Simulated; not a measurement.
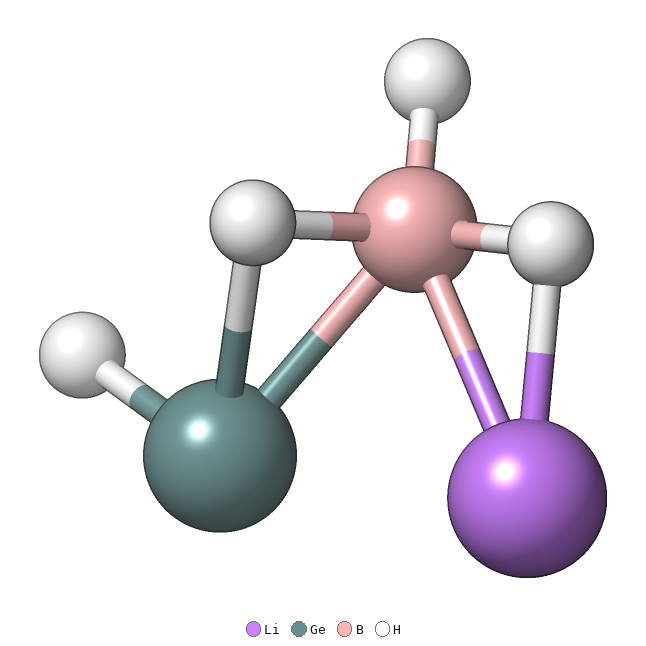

The geometry was computed by an optimisation with PBE-D4/def2-SVP. No frequency run is at hand to confirm it as a minimum. Level of theory: RKS PBE-D4/def2-SVP.

Computed properties:

The species is BGeH₄Li.
- dipole moment: 4.98 D
- dispersion correction: −10.9 kJ/mol

Timing: the run behind this (7 atoms in its input) took 20 s of wall time on 2 threads of Arm Neoverse V2. The host was shared with other jobs. The program was a development build.
